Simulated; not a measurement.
# Mg2Sn: how the settings move a single-point run

Question: which choices in the input matter for Mg2Sn?

Computed with an electronic-structure code (reference: DFT, HSE06, plane waves, PAW, unless a step's input says otherwise).

2 further runs of the same task are left out: 1 for a known fault of the program, 1 that didn't finish. Runs told in other sessions of the task aren't counted.

### Step 1. The system as given

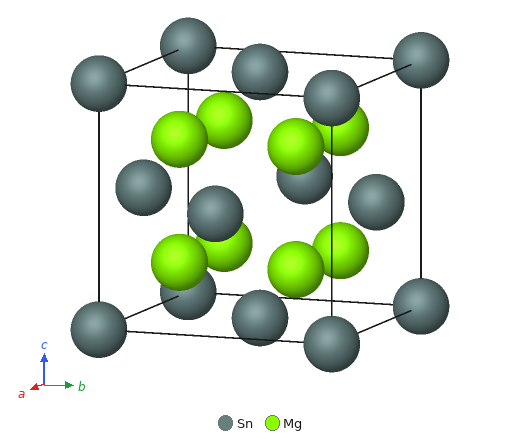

The starting structure, seen slightly off an axis (tin teal, magnesium green). Atoms on the faces are drawn again on the opposite ones. The cell drawn here is the conventional one.

Structure file:

```cif
data_structure
_symmetry_space_group_name_H-M 'P 1'
_symmetry_Int_Tables_number 1
_cell_length_a 4.7800
_cell_length_b 4.7800
_cell_length_c 4.7800
_cell_angle_alpha 60.000
_cell_angle_beta 60.000
_cell_angle_gamma 60.000
_cell_volume 77.22
loop_
_atom_site_label
_atom_site_type_symbol
_atom_site_fract_x
_atom_site_fract_y
_atom_site_fract_z
_atom_site_occupancy
Sn1 Sn 0.00000 0.00000 0.00000 1
Mg1 Mg 0.25000 0.25000 0.25000 1
Mg2 Mg 0.75000 0.75000 0.75000 1
```

### Step 2. Baseline

input.yaml reads:

```yaml
crystal:
  lattice:
    - [0.0, 3.3799352825, 3.3799352825]
    - [3.3799352825, 0.0, 3.3799352825]
    - [3.3799352825, 3.3799352825, 0.0]
  atoms:
    - { symbol: Sn, position: [0.0, 0.0, 0.0] }
    - { symbol: Mg, position: [0.25, 0.25, 0.25] }
    - { symbol: Mg, position: [0.75, 0.75, 0.75] }
kpoints:
  mp_grid: { grid: [4, 4, 4] }
hamiltonian:
  xc: hse06
scf:
  occupations: { method: fermi_dirac, width: 0.02 }
  n_extra_bands: 4
output:
  forces: true
  stress: true
  eigenvalues: true
```

Launch:

```sh
$ dft run input.yaml --threads 4 --pin off --max-ram 3686MiB --backend cpu --events-out ev --progress --plain --runs-dir out
```

Log (excerpt; [...] marks lines left out):

```text
Warning: output.stress: scf.convergence.dr2_threshold = 1e-7 eV (the SCF's general default) is looser than the 3e-10 eV advised for a printed stress (1e-10 eV for each atom of the cell: 3). What an SCF threshold leaves in a stress goes as its square root, and in the free energy as the [...]
Warning: output.stress: scf.exx.energy_threshold = 1e-6 eV is looser than the 3e-8 eV advised for a stress under a hybrid functional (1e-8 eV for each atom of the cell: 3). Every SCF of the exchange loop can meet its threshold on dr2 while the loop round them stops early: no threshold on [...]
Warning: RAYON_NUM_THREADS=4 ignored (pool sized by the plan → 4); use --threads N
scf.n_extra_bands = 4 over 17 filled bands (N_el = 34.0): the run solves 21 bands
[...]
Pseudopotentials: kind: paw
Pseudopotential: Sn, paw, valence charge 14, recommended cutoff 420 eV (normal), Sn.paw
Pseudopotential: Mg, paw, valence charge 10, recommended cutoff 420 eV (normal), Mg.paw
Functional definition: HSE06
[...]
Crystal: 3 atoms, lattice volume = 77.225 Å³
Basis set: ecut = 420 eV, 1459 PW (Γ), exchange–correlation on 64×64×64 points (8 copies of the dense FFT grid, shifted against one another)
Bands: 21, of which v1, the nominal top of the filled ones, is band 17 counted from 1 (16 counted from 0)
Symmetry: 48 space group operations
Space group: Fm-3m (ITA 225), of the structure as read, at distance tolerance 4.3e-5 Å
k-points: 8 of 64
[...]
SCF iter   1: F=—  HF=-9872.205795 eV  |F-HF|=—  |Δ(HF+E_count)|=         —  Δρ=2.49e-3  dr2=1.21e-2  ethr=1.77e-3  ⟨swp⟩=10.1  Hψ=735  notcnv=0
[...]
Frozen-core exchange: fock
[...]
SCF 2 stopped early in 5 iterations: F = -9877.073707 eV  dr2 = 6.35e-6
hybrid outer 1: dexx = +1.302e-2 eV, tail = 6.51e-5 eV
[...]
Frozen-core exchange: fock
[...]
SCF iter   3: F=-9877.073363 eV  HF=-9877.073363 eV  |F-HF|=4.02e-9  |Δ(HF+E_count)|=   1.32e-8  Δρ=4.05e-6  dr2=8.43e-9  ethr=1.49e-10  ⟨swp⟩=3.2  Hψ=417  notcnv=0  defer=1
[...]
hybrid outer 2: dexx = +2.505e-7 eV, tail = 4.17e-8 eV, Δε = 3.39e-3 eV (about 1.93e-4 eV left of the loop's levels)
hybrid SCF converged: 2 outer / 8 inner (+5 warm-up), last move |dexx| = 2.50e-7 eV, tail = 4.17e-8 eV
Stability not checked: this state was not tested for a lower state beside it, because the functional holds exact exchange (a hybrid, or Hartree-Fock), whose exchange loop this test does not read (fock_operator; see scf.lower_state_search)
Free energy (F): -9877.073363 eV
Frozen-core exchange: fock
[...]
E sigma→0 (E₀):  -9877.073295 eV
Entropy (-TS):   -0.000136 eV (-0.045 meV/atom)
Fermi energy:    6.941006 eV
[...]
--- Forces (eV/Å), atoms counted from 1 ---
  atom   1  Sn     0.00000000    -0.00000000     0.00000000
  atom   2  Mg     0.00000000    -0.00000000     0.00000000
  atom   3  Mg     0.00000000     0.00000000     0.00000000
[...]
--- Stress (GPa, compression-positive) ---
        0.045091      -0.000000      -0.000000
        0.000000       0.045091       0.000000
        0.000000       0.000000       0.045091
  P = ⅓ Tr σ = 0.0451 GPa (0.451 kbar)
--- Band table (eV; the first three rows and the last of 8) ---
  k-point 0: bands = ["-75.1424", "-75.1410", "-40.0344", "-40.0344", "-40.0344", "-40.0276", "-40.0276", "-40.0276", "-16.0939", "-16.0939", "-16.0939", "-16.0577", "-16.0577", "-3.2829", "6.8386", "6.8386", "6.8386", "8.9277", "9.4430", "9.4430", "9.4430"]
[...]
```

It took 12 s on 4 threads of Arm Neoverse N1, shared host; peak memory 0.84 GiB.

### Step 3. Changing settings: xc pbe, accuracy low

input.yaml: that of step 2 with these lines changed.

```diff
@@ -12,3 +12,3 @@
 hamiltonian:
-  xc: hse06
+  xc: pbe
 scf:
@@ -20 +20,2 @@
   eigenvalues: true
+accuracy: low
```

Launch:

```sh
$ dft run input.yaml --threads 4 --pin off --max-ram 3686MiB --backend cpu --events-out ev --progress --plain --runs-dir out
```

Log (excerpt; [...] marks lines left out):

```text
Warning: RAYON_NUM_THREADS=4 ignored (pool sized by the plan → 4); use --threads N
scf.n_extra_bands = 4 over 17 filled bands (N_el = 34.0): the run solves 21 bands
[...]
Pseudopotentials: kind: paw
Pseudopotential: Sn, paw, valence charge 14, recommended cutoff 420 eV (normal), Sn.paw
Pseudopotential: Mg, paw, valence charge 10, recommended cutoff 420 eV (normal), Mg.paw
Functional definition: PBE
[...]
Crystal: 3 atoms, lattice volume = 77.225 Å³
Basis set: ecut = 420 eV, 1459 PW (Γ), exchange–correlation on 64×64×64 points (8 copies of the dense FFT grid, shifted against one another)
Bands: 21, of which v1, the nominal top of the filled ones, is band 17 counted from 1 (16 counted from 0)
Symmetry: 48 space group operations
Space group: Fm-3m (ITA 225), of the structure as read, at distance tolerance 4.3e-5 Å
k-points: 8 of 64
[...]
SCF iter   1: F=—  HF=-9872.209217 eV  |F-HF|=—  |Δ(HF+E_count)|=         —  Δρ=2.48e-3  dr2=1.21e-2  ethr=1.77e-3  ⟨swp⟩=6.1  Hψ=859  notcnv=0
[...]
SCF iter   6: F=-9872.204759 eV  HF=-9872.204759 eV  |F-HF|=1.54e-9  |Δ(HF+E_count)|=   1.49e-8  Δρ=1.50e-6  dr2=1.40e-9  ethr=1.74e-10  ⟨swp⟩=3.2  Hψ=673  notcnv=0
[...]
SCF converged after 6 iterations
Free energy (F): -9872.204759 eV
[...]
E sigma→0 (E₀):  -9872.204587 eV
Entropy (-TS):   -0.000344 eV (-0.115 meV/atom)
Fermi energy:    6.979052 eV
[...]
--- Forces (eV/Å), atoms counted from 1 ---
  atom   1  Sn    -0.00000000     0.00000000     0.00000000
  atom   2  Mg    -0.00000000    -0.00000000    -0.00000000
  atom   3  Mg    -0.00000000     0.00000000    -0.00000000
[...]
--- Stress (GPa, compression-positive) ---
        1.171991      -0.000000       0.000000
       -0.000000       1.171991      -0.000000
        0.000000      -0.000000       1.171991
  P = ⅓ Tr σ = 1.1720 GPa (11.720 kbar)
--- Band table (eV; the first three rows and the last of 8) ---
[... band rows left out ...]
[...]
```

Run time: 0.66 s. Hardware: 4 threads of Arm Neoverse N1, shared host; peak memory 0.32 GiB.

A change of functional puts the total energy on another scale; the pressure goes from 0.0 to 1.2 GPa and the gap on the mesh closes (it was 0.20 eV). At this fixed cell a higher pressure means that this functional prefers a larger volume than the reference. Cost: 6 SCF cycles against 13, 0.66 s against 12 s.

### Step 4. Changed: q_mesh [2, 2, 2]

input.yaml: that of step 2 with these lines changed.

```diff
@@ -16,2 +16,3 @@
   n_extra_bands: 4
+  exx: { q_mesh: [2, 2, 2] }
 output:
```

Launch:

```sh
$ dft run input.yaml --threads 4 --pin off --max-ram 3686MiB --backend cpu --events-out ev --progress --plain --runs-dir out
```

Log (excerpt; [...] marks lines left out):

```text
Warning: scf.exx.q_mesh [2, 2, 2] is not taken up, since a mesh coarser than the k-mesh can give wrong forces and states. The exchange is summed over the k-mesh [4, 4, 4], as with the key left out
Warning: output.stress: scf.convergence.dr2_threshold = 1e-7 eV (the SCF's general default) is looser than the 3e-10 eV advised for a printed stress (1e-10 eV for each atom of the cell: 3). What an SCF threshold leaves in a stress goes as its square root, and in the free energy as the [...]
Warning: output.stress: scf.exx.energy_threshold = 1e-6 eV is looser than the 3e-8 eV advised for a stress under a hybrid functional (1e-8 eV for each atom of the cell: 3). Every SCF of the exchange loop can meet its threshold on dr2 while the loop round them stops early: no threshold on [...]
Warning: RAYON_NUM_THREADS=4 ignored (pool sized by the plan → 4); use --threads N
scf.n_extra_bands = 4 over 17 filled bands (N_el = 34.0): the run solves 21 bands
[...]
Pseudopotentials: kind: paw
Pseudopotential: Sn, paw, valence charge 14, recommended cutoff 420 eV (normal), Sn.paw
Pseudopotential: Mg, paw, valence charge 10, recommended cutoff 420 eV (normal), Mg.paw
Functional definition: HSE06
[...]
Crystal: 3 atoms, lattice volume = 77.225 Å³
[...]
Frozen-core exchange: fock
[...]
SCF 2 stopped early in 5 iterations: F = -9877.073707 eV  dr2 = 6.35e-6
hybrid outer 1: dexx = +1.302e-2 eV, tail = 6.51e-5 eV
[...]
Frozen-core exchange: fock
[...]
SCF iter   3: F=-9877.073363 eV  HF=-9877.073363 eV  |F-HF|=4.02e-9  |Δ(HF+E_count)|=   1.32e-8  Δρ=4.05e-6  dr2=8.43e-9  ethr=1.49e-10  ⟨swp⟩=3.2  Hψ=417  notcnv=0  defer=1
[...]
hybrid outer 2: dexx = +2.505e-7 eV, tail = 4.17e-8 eV, Δε = 3.39e-3 eV (about 1.93e-4 eV left of the loop's levels)
hybrid SCF converged: 2 outer / 8 inner (+5 warm-up), last move |dexx| = 2.50e-7 eV, tail = 4.17e-8 eV
Stability not checked: this state was not tested for a lower state beside it, because the functional holds exact exchange (a hybrid, or Hartree-Fock), whose exchange loop this test does not read (fock_operator; see scf.lower_state_search)
Free energy (F): -9877.073363 eV
Frozen-core exchange: fock
[...]
E sigma→0 (E₀):  -9877.073295 eV
Entropy (-TS):   -0.000136 eV (-0.045 meV/atom)
Fermi energy:    6.941006 eV
[...]
--- Forces (eV/Å), atoms counted from 1 ---
  atom   1  Sn     0.00000000    -0.00000000     0.00000000
  atom   2  Mg     0.00000000    -0.00000000     0.00000000
  atom   3  Mg     0.00000000     0.00000000     0.00000000
[...]
--- Stress (GPa, compression-positive) ---
        0.045091      -0.000000      -0.000000
        0.000000       0.045091       0.000000
        0.000000       0.000000       0.045091
  P = ⅓ Tr σ = 0.0451 GPa (0.451 kbar)
--- Band table (eV; the first three rows and the last of 8) ---
[... band rows left out ...]
[...]
```

It took 11 s on 4 threads of Arm Neoverse N1, shared host; peak memory 0.85 GiB.

The log says that the typed q mesh is not taken up, so this run repeats the reference.

### Step 5. Changed: ecutwfc 300

input.yaml: that of step 2 with these lines changed.

```diff
@@ -20 +20,3 @@
   eigenvalues: true
+basis:
+  ecutwfc: 300
```

Launch:

```sh
$ dft run input.yaml --threads 4 --pin off --max-ram 3686MiB --backend cpu --events-out ev --progress --plain --runs-dir out
```

Log (excerpt; [...] marks lines left out):

```text
Warning: basis.ecutwfc = 300 eV is below the records' recommended 420 eV, and the density's cutoff is lower with it unless basis.ecutrho_ratio is high enough to keep the records' density cutoff: compare with a run at a higher cutoff
Warning: output.stress: scf.convergence.dr2_threshold = 1e-7 eV (the SCF's general default) is looser than the 3e-10 eV advised for a printed stress (1e-10 eV for each atom of the cell: 3). What an SCF threshold leaves in a stress goes as its square root, and in the free energy as the [...]
Warning: output.stress: scf.exx.energy_threshold = 1e-6 eV is looser than the 3e-8 eV advised for a stress under a hybrid functional (1e-8 eV for each atom of the cell: 3). Every SCF of the exchange loop can meet its threshold on dr2 while the loop round them stops early: no threshold on [...]
Warning: RAYON_NUM_THREADS=4 ignored (pool sized by the plan → 4); use --threads N
scf.n_extra_bands = 4 over 17 filled bands (N_el = 34.0): the run solves 21 bands
[...]
Pseudopotentials: kind: paw
Pseudopotential: Sn, paw, valence charge 14, recommended cutoff 420 eV (normal), Sn.paw
Pseudopotential: Mg, paw, valence charge 10, recommended cutoff 420 eV (normal), Mg.paw
Functional definition: HSE06
[...]
Crystal: 3 atoms, lattice volume = 77.225 Å³
[...]
Frozen-core exchange: fock
[...]
SCF 2 stopped early in 5 iterations: F = -9876.999462 eV  dr2 = 7.05e-6
hybrid outer 1: dexx = +1.296e-2 eV, tail = 4.11e-5 eV
[...]
Frozen-core exchange: fock
[...]
SCF iter   3: F=-9876.999258 eV  HF=-9876.999258 eV  |F-HF|=2.96e-9  |Δ(HF+E_count)|=   1.16e-8  Δρ=4.27e-6  dr2=8.07e-9  ethr=1.53e-10  ⟨swp⟩=3.5  Hψ=407  notcnv=0  defer=1
[...]
hybrid outer 2: dexx = +1.846e-7 eV, tail = 3.61e-8 eV, Δε = 4.39e-3 eV (about 2.39e-4 eV left of the loop's levels)
hybrid SCF converged: 2 outer / 8 inner (+6 warm-up), last move |dexx| = 1.85e-7 eV, tail = 3.61e-8 eV
Stability not checked: this state was not tested for a lower state beside it, because the functional holds exact exchange (a hybrid, or Hartree-Fock), whose exchange loop this test does not read (fock_operator; see scf.lower_state_search)
Free energy (F): -9876.999258 eV
Frozen-core exchange: fock
[...]
E sigma→0 (E₀):  -9876.999189 eV
Entropy (-TS):   -0.000138 eV (-0.046 meV/atom)
Fermi energy:    6.943069 eV
[...]
--- Forces (eV/Å), atoms counted from 1 ---
  atom   1  Sn    -0.00000000     0.00000000     0.00000000
  atom   2  Mg    -0.00000000    -0.00000000    -0.00000000
  atom   3  Mg    -0.00000000    -0.00000000    -0.00000000
[...]
--- Stress (GPa, compression-positive) ---
        0.068546       0.000000       0.000000
       -0.000000       0.068546       0.000000
       -0.000000      -0.000000       0.068546
  P = ⅓ Tr σ = 0.0685 GPa (0.685 kbar)
--- Band table (eV; the first three rows and the last of 8) ---
[... band rows left out ...]
[...]
```

Wall time 8.3 s (4 threads of Arm Neoverse N1, shared host); peak memory 0.65 GiB.

Changing the cutoff moves the energy by +24.7 meV/atom. The lower cutoff gives the higher energy: the smaller basis describes the state less well. The log warns that the cutoff is under what these potentials recommend, so the shift is basis error.

### Step 6. All runs together

| run | ending | energy change | pressure (GPa) | gap (eV) | force (eV/Å) | cycles | time |
| --- | --- | --- | --- | --- | --- | --- | --- |
| reference | converged | 0 | 0.0 | 0.20 | 0.00 | 13 | 12 s |
| 1: xc pbe, accuracy low | converged | not comparable | 1.2 | 0.00 | 0.00 | 6 | 0.66 s |
| 2: q_mesh [2, 2, 2] | converged | - | 0.0 | 0.20 | 0.00 | 13 | 11 s |
| 3: ecutwfc 300 | converged | +24.7 meV/atom | 0.1 | 0.20 | 0.00 | 14 | 8.3 s |

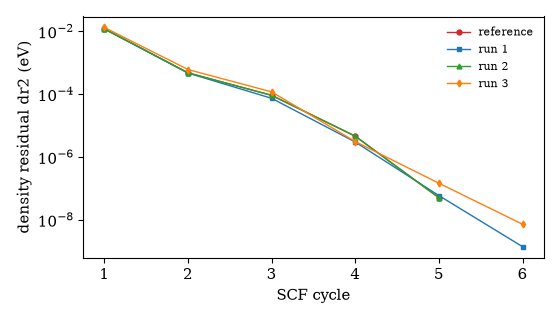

Residual by cycle in the longest SCF loop of each run; runs are numbered as in the table.

**Reading.** «ecutwfc 300» moves the energy by +24.7 meV/atom. Run 3 ran under the cutoff that the potentials recommend, as the log warns, so basis error is mixed into its values. Of the variants the dearest is «q_mesh [2, 2, 2]» (11 s), the cheapest «xc pbe, accuracy low» (0.66 s), on a shared host.
